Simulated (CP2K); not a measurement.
# C2H6F2Si (SMILES FC(F)C[SiH3]) at AM1

Aim: the vertical electron affinity of C2H6F2Si at AM1, from 2 runs. 

The results are computed with CP2K 2026.2.

5 further runs of the same task are left out: 5 set aside as unsound or not needed.

## (1) The molecule

The species is C2H6F2Si (11 atoms), meant as a singlet with charge 0. SMILES: `FC(F)C[SiH3]`. The coordinates come from a GFN2-xTB relaxation. This is one conformer, not always the lowest.

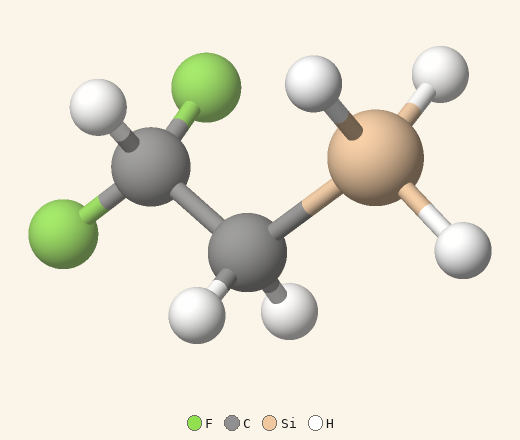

The structure, seen from a chosen angle (fluorine green, carbon grey, silicon light orange, hydrogen white).

## (2) Energy and forces at AM1

qs.inp reads:

```
&GLOBAL
  PROJECT qs
  RUN_TYPE ENERGY_FORCE
  PRINT_LEVEL MEDIUM
&END GLOBAL

&FORCE_EVAL
  METHOD Quickstep
  &DFT
    CHARGE 0
    MULTIPLICITY 1
    &QS
      METHOD AM1
      EPS_DEFAULT 1.0E-10
      &SE
        &COULOMB
          CUTOFF [angstrom] 50
          RC_RANGE [angstrom] 0
        &END COULOMB
        &EXCHANGE
          CUTOFF [angstrom] 50
          RC_RANGE [angstrom] 0
        &END EXCHANGE
      &END SE
    &END QS
    # cluster boundary conditions
    &POISSON
      PERIODIC NONE
      POISSON_SOLVER ANALYTIC
    &END POISSON
    &SCF
      SCF_GUESS ATOMIC
      EPS_SCF 1.0E-07
      MAX_SCF 30
      &OT ON
        MINIMIZER DIIS
        PRECONDITIONER FULL_ALL
      &END OT
      &OUTER_SCF
        EPS_SCF 1.0E-07
        MAX_SCF 5
      &END OUTER_SCF
    &END SCF
    &PRINT
      &MOMENTS
        PERIODIC F
        REFERENCE COM
        MAX_MOMENT 1
      &END MOMENTS
      &MO_CUBES
        NLUMO 5
        NHOMO -1
        WRITE_CUBE F
      &END MO_CUBES
      &HIRSHFELD OFF
      &END HIRSHFELD
    &END PRINT
  &END DFT
  &SUBSYS
    # vacuum box
    &CELL
      ABC [angstrom] 15.1 15.6 16.3
      PERIODIC NONE
    &END CELL
    &COORD
      F      7.166510     7.290420    10.314875
      C      8.348880     7.105090     9.670915
      F      8.900780     5.998080    10.238855
      C      8.142270     6.925120     8.191005
      Si     7.279060     8.438240     7.410105
      H      8.997270     7.956940     9.926645
      H      9.117650     6.748820     7.738755
      H      7.546460     6.024110     8.042255
      H      7.132740     8.145240     5.985125
      H      5.982350     8.643870     8.045985
      H      8.146210     9.601920     7.608725
    &END COORD
  &END SUBSYS
  # extra output
  &PRINT
    &FORCES ON
    &END FORCES
  &END PRINT
&END FORCE_EVAL
```

The run is started by

```
$ OMP_NUM_THREADS=1 cp2k.psmp -i qs.inp -o qs.out
```

Standard output:

```text
CP2K| version string:                                       CP2K version 2026.2
[...]
 GLOBAL| Method name                                                        CP2K
[...]
 GLOBAL| Run type                                                   ENERGY_FORCE
[...]
                             - Atoms:                                         11
[...]
                             - Spherical basis functions:                     26
[...]
 Number of electrons:                                                         32
[...]
     1 OT DIIS     0.15E+00    0.0     0.35482466       -45.1573078064 -4.52E+01
[...]
    11 OT DIIS     0.15E+00    0.0     0.00000002       -51.2042280589 -1.45E-12
  *** SCF run converged in    11 steps ***
  Core-core repulsion energy [eV]:                           2522.07764315222676
  Core Hamiltonian energy [eV]:                             -2259.29491409408683
  Two-electron integral energy [eV]:                        -3312.24126769746499
  Electronic energy [eV]:                                   -3915.41554794281910
  Total energy [eV]:                                        -1393.33790479059212
  Atomic reference energy [eV]:                              1388.30870926758325
  Heat of formation [kcal/mol]:                              -115.97601310308069
[...]
 SE_DIPOLE| Moment [Debye]         -0.55056324      -1.10886058       1.70585136
 SE_DIPOLE| Derivative [a.u.]       0.00000000       0.00000000       0.00000000
 *** WARNING in qs_scf_post_se.F:140 :: Printing of MO cube files not ***
 *** implemented for Semi-Empirical method.                           ***
 ENERGY| Total FORCE_EVAL ( QS ) energy [hartree]            -51.204228058944715
 FORCES| Atomic forces [hartree/bohr]
 FORCES|   Atom     x               y               z               |f|
 FORCES|      1 -2.82046623E-02 -2.36610760E-03  2.17057657E-02   3.56684973E-02
 FORCES|      2  5.25301390E-03  8.24898303E-03 -6.81182042E-03   1.19180860E-02
 FORCES|      3  5.83299134E-03 -2.54590920E-02  1.63513916E-02   3.08148853E-02
 FORCES|      4 -1.18501130E-02  2.77767782E-02 -1.93553657E-02   3.58692733E-02
 FORCES|      5  1.12821343E-02 -1.56775550E-02  7.02287595E-03   2.05522036E-02
 FORCES|      6  1.65288672E-02  2.18835256E-02 -1.49100364E-03   2.74647999E-02
 FORCES|      7  1.62672035E-02 -1.59177192E-03 -1.05147098E-02   1.94348854E-02
 FORCES|      8 -1.20625777E-02 -1.47871500E-02 -5.75909671E-03   1.99332080E-02
 FORCES|      9 -8.30005888E-04  1.66686919E-03  5.47080670E-04   1.94078848E-03
 FORCES|     10 -3.33808267E-04  8.25964425E-04 -9.29833752E-04   1.28772513E-03
 FORCES|     11 -1.88304319E-03 -5.20443966E-04 -7.65283827E-04   2.09818325E-03
 FORCES| Sum    -1.22124533E-15  1.80411242E-15  9.99200722E-16
 FORCES| Total atomic force                                       2.39680284E-15
[...]
```

It took 0.52 s on 1 thread of Arm Neoverse V2, shared host.

## (3) The doublet anion

molecule.inp reads:

```
&GLOBAL
 PROJECT_NAME molecule
 RUN_TYPE ENERGY_FORCE
 PRINT_LEVEL MEDIUM
&END GLOBAL

&FORCE_EVAL
 METHOD QS
 &DFT
  CHARGE -1
  MULTIPLICITY 2
  UNRESTRICTED_KOHN_SHAM T
  &QS
   METHOD AM1
   EPS_DEFAULT 1.0E-10
   &SE
    &COULOMB
     CUTOFF [angstrom] 50
     RC_RANGE [angstrom] 0
    &END COULOMB
    &EXCHANGE
     CUTOFF [angstrom] 50
     RC_RANGE [angstrom] 0
    &END EXCHANGE
   &END SE
  &END QS
  &POISSON
   PERIODIC NONE
   POISSON_SOLVER ANALYTIC
  &END POISSON
  &SCF
   SCF_GUESS ATOMIC
   EPS_SCF 1.0E-07
   MAX_SCF 50
   &OT ON
    MINIMIZER DIIS
    PRECONDITIONER FULL_ALL
   &END OT
   &OUTER_SCF
    EPS_SCF 1.0E-07
    MAX_SCF 5
   &END OUTER_SCF
  &END SCF
  &PRINT
   &MOMENTS
    PERIODIC F
    REFERENCE COM
    MAX_MOMENT 1
   &END MOMENTS
   &MO_CUBES
    NLUMO 3
    NHOMO -1
    WRITE_CUBE F
   &END MO_CUBES
   &HIRSHFELD OFF
   &END HIRSHFELD
  &END PRINT
 &END DFT
 &SUBSYS
  &CELL
   ABC [angstrom] 15.1 15.6 16.3
   PERIODIC NONE
  &END CELL
  &COORD
   F      7.166510     7.290420    10.314875
   C      8.348880     7.105090     9.670915
   F      8.900780     5.998080    10.238855
   C      8.142270     6.925120     8.191005
   Si     7.279060     8.438240     7.410105
   H      8.997270     7.956940     9.926645
   H      9.117650     6.748820     7.738755
   H      7.546460     6.024110     8.042255
   H      7.132740     8.145240     5.985125
   H      5.982350     8.643870     8.045985
   H      8.146210     9.601920     7.608725
  &END COORD
 &END SUBSYS
 &PRINT
  &FORCES ON
  &END FORCES
 &END PRINT
&END FORCE_EVAL
```

The run is started by

```
$ OMP_NUM_THREADS=1 cp2k.psmp molecule.inp > molecule.out
```

Standard output (excerpt; [...] marks lines left out):

```text
CP2K| version string:                                       CP2K version 2026.2
[...]
 GLOBAL| Method name                                                        CP2K
[...]
 GLOBAL| Run type                                                   ENERGY_FORCE
[...]
                             - Atoms:                                         11
[...]
                             - Spherical basis functions:                     26
[...]
 Number of electrons:                                                         17
[...]
     1 OT DIIS     0.15E+00    0.0     0.16084948       -45.4680778029 -4.55E+01
[...]
    38 OT DIIS     0.15E+00    0.0     0.00000010       -51.1852403652 -4.29E-12
  *** SCF run converged in    38 steps ***
  Core-core repulsion energy [eV]:                           2522.07764315222676
  Core Hamiltonian energy [eV]:                             -2286.26039850720144
  Two-electron integral energy [eV]:                        -3257.27693602507088
  Electronic energy [eV]:                                   -3914.89886651973666
  Total energy [eV]:                                        -1392.82122336750990
  Atomic reference energy [eV]:                              1388.30870926758325
  Heat of formation [kcal/mol]:                              -104.06105548821596
[...]
 SE_DIPOLE| Moment [Debye]         -1.58855455       1.33620422      -3.62227925
 SE_DIPOLE| Derivative [a.u.]       0.00000000       0.00000000       0.00000000
 *** WARNING in qs_scf_post_se.F:140 :: Printing of MO cube files not ***
 *** implemented for Semi-Empirical method.                           ***
 ENERGY| Total FORCE_EVAL ( QS ) energy [hartree]            -51.185240365200976
[...]
```

It took 1.4 s on 1 thread of Arm Neoverse V2, shared host.

## (4) What came out

Level: AM1.

| quantity | value |
| --- | --- |
| singlet C2H6F2Si: total energy | -51.20423 Eh |
| singlet C2H6F2Si: dipole moment | 2.11 D |
| singlet C2H6F2Si: heat of formation at this unrelaxed shape | -116.0 kcal/mol |
| singlet C2H6F2Si: largest force on an atom | 1.844 eV/Å |
| doublet anion: total energy | -51.18524 Eh |
| doublet anion: heat of formation at this unrelaxed shape | -104.1 kcal/mol |
| doublet anion: largest force on an atom | 2.355 eV/Å |
| vertical electron affinity (to the doublet anion) | -0.517 eV |

What this shows: The anion lies 0.52 eV (49.9 kJ/mol) above the neutral: the electron isn't bound at this level. The largest force (singlet C2H6F2Si) is 1.84 eV/Å: the shape isn't a stationary point for this species at this level.
